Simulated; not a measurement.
# A field across CdS (10-10), 3 units

CdS (10-10), 3 units in a weak electric field along the normal (PBE in the unnamed code), with the atoms held in place. The curve is the change of the local field over that of the applied one, averaged over planes and then over 3.6 Å along z; ticks mark the 6 atomic layers.

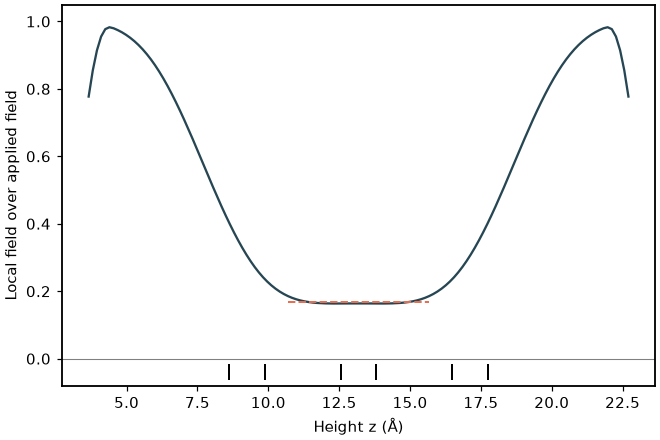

In the middle it averages 0.17 of the applied field (dashed), whose inverse, about 6.0, is a rough figure for the permittivity of the interior across the layers, from the electrons alone since the atoms are held. The sheet is a model: the run doesn't tell whether it can be made.

Values given without a source come from calculations.

Wall times in the study that this comes from, which may hold more runs than are used here (unnamed code, SCF, PBE, CdS, 12 atoms, k-mesh 6×4×1, cutoff 420 eV): 2 runs, 15 to 16 s each, on 8 threads of Arm Neoverse V2, shared host.
